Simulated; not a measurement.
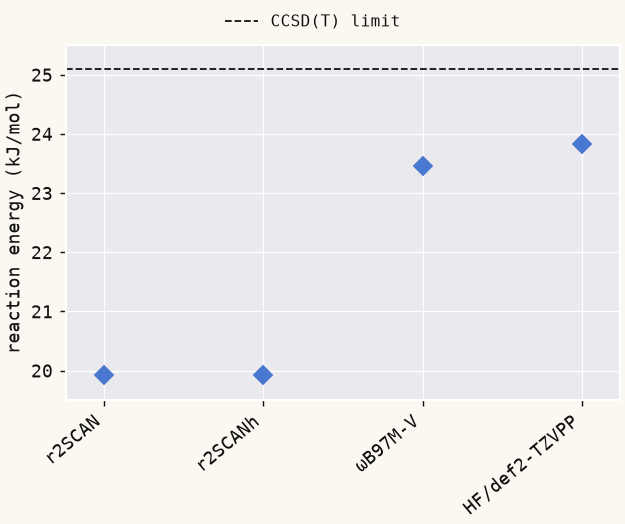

Electronic reaction energy of C₂H₁₀ClGeNSi (CC[N]([GeH3])[SiH2]Cl) + CH₄S (CS) → CH₆GeS (S[CH2][GeH3]) + C₂H₈ClNSi (CCN[SiH2]Cl) (SMILES in brackets) at several levels (functionals in def2-TZVPP unless a basis is named), isolated molecules at PBE0-D4 triple-zeta geometries, minima by their frequencies, no zero-point or thermal terms. The line is frozen-core CCSD(T) at the basis limit (MP2 extrapolated from triple and quadruple zeta, plus CCSD(T) less MP2 in a smaller set). No dispersion term is added to r2SCAN and r2SCANh.

What range do the values span, the line included?

Answer. From 19.9 kJ/mol (r2SCAN) to 25.1 kJ/mol (CCSD(T) limit).

Give the values.

Answer.
```csv
level,kJ/mol,less CCSD(T) limit
r2SCAN,19.9,−5.2
r2SCANh,19.9,−5.2
ωB97M-V,23.5,−1.6
HF/def2-TZVPP,23.8,−1.3
CCSD(T) limit,25.1,0.0
```

Known limits of this run: no scalar relativity up to krypton; outer-core shells are correlated without core-valence functions, which makes the correlated values less sure; one conformer of each flexible molecule.
